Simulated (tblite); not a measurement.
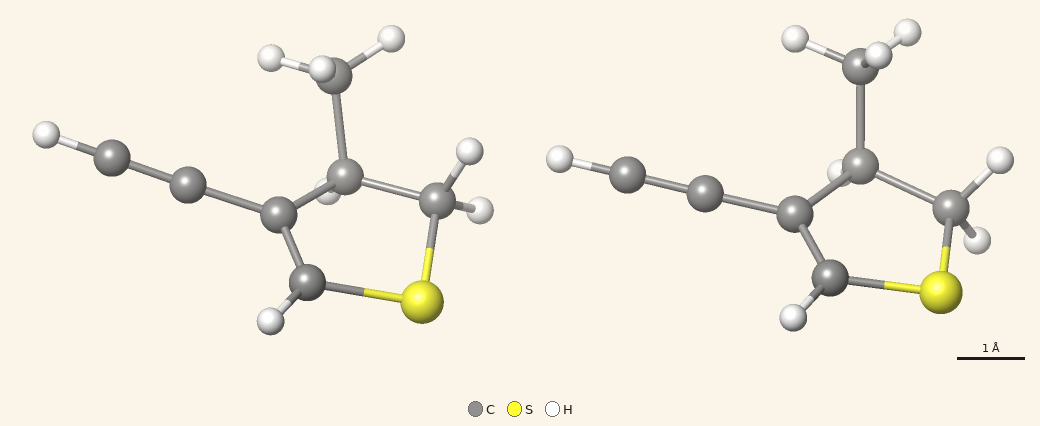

Two geometries of C₇H₈S (charge +1, multiplicity 2), drawn at one scale. One is the start of a relaxation, the other its converged end. Style: ball-and-stick. Shown at a tilt.

All numbers below come from tblite, GFN2-xTB geometry optimisation, gas phase. 

### Which of the two is the end point?

The right one is the relaxed one. An H atom moves most after the best rigid fit: 0.59 Å. By element the largest moves are H 0.59 Å, C 0.34 Å, S 0.33 Å. Among the contacts that change: C–S 1.790 → 1.693 Å, C–C 1.472 → 1.530 Å, C–C 1.446 → 1.391 Å, C–C 1.446 → 1.495 Å. Among the angles between lasting bonds that change: C–C–C 115.7° → 107.6°, C–C–H 103.0° → 110.7°, S–C–C 101.4° → 109.0°. Groups turn about C–C by about 25°, C–S by about 20°. Over 94 geometry steps the energy falls by 72.0 kJ/mol. The run took 2.1 s on 1 thread of Intel(R) Xeon(R) Processor @ 2.50GHz, with other jobs on the host.
